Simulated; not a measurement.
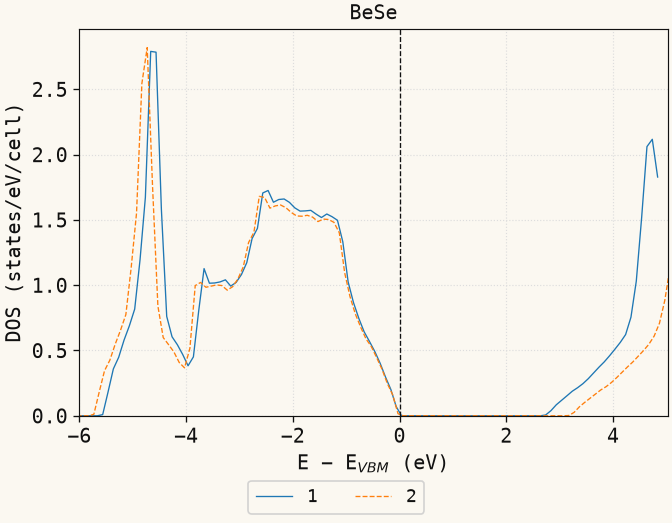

Total densities of states of BeSe, space group F-43m, 2 atoms in the cell, by two methods on the same cell. Each is counted from its own valence-band top.

Q: Which curve is which? The methods: r2SCAN, PBE.

A: 1 is PBE; 2 is r2SCAN. PBE gives a gap of 2.68 eV and r2SCAN gives a gap of 3.14 eV.

Settings. PBE: DFT PBE, scalar-relativistic, plane waves, PAW, no spin polarisation, 8×8×8 k mesh, 420 eV cutoff. r2SCAN: DFT r2SCAN, scalar-relativistic, plane waves, PAW, no spin polarisation, 8×8×8 k mesh, 500 eV cutoff.

The structure is an invented one, so it need not be a known or stable phase.

Time and hardware: of two timed runs behind this, the shorter took 17 s of wall time and the longer 19 s, on one thread of AMD EPYC 9R45 (Zen 5). Shared hosts; development build.
